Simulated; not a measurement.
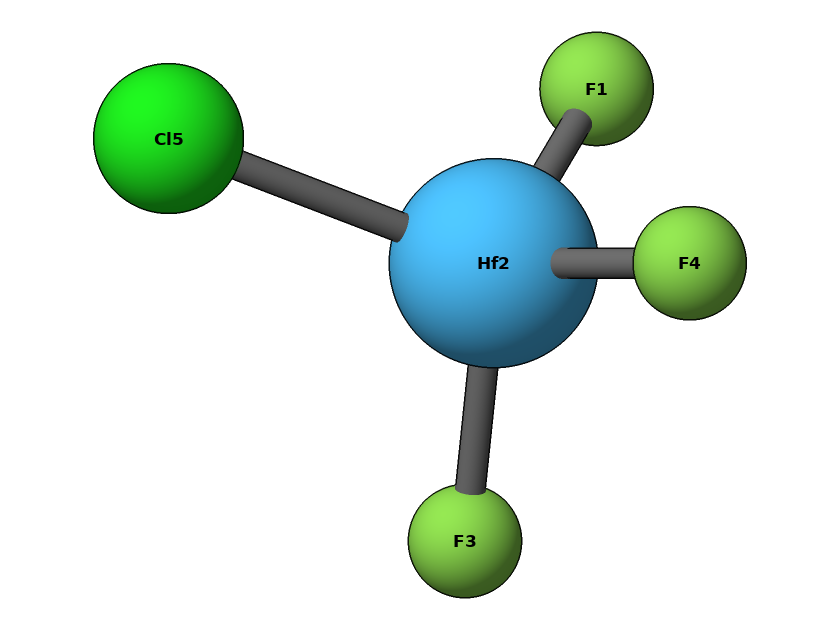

The questions are on Mulliken charges. Charge 0, singlet. The geometry was computed by an optimisation with PBE-D4/def2-SVP. No frequency run is at hand to confirm it as a minimum. Properties computed with RKS PBE-D4/def2-SVP, core potentials on Hf.

Give the Mulliken charges atom by atom.

```csv
atom,value (e)
F1,−0.28
Hf2,1.09
F3,−0.28
F4,−0.28
Cl5,−0.24
```

Mulliken values depend strongly on the basis set and can even reverse the polarity of a bond.

Time and hardware: a run of the calculation behind this (5 atoms in its input) took 5.5 s on 4 threads of Arm Neoverse V2. The host was shared, and the program was a development build.
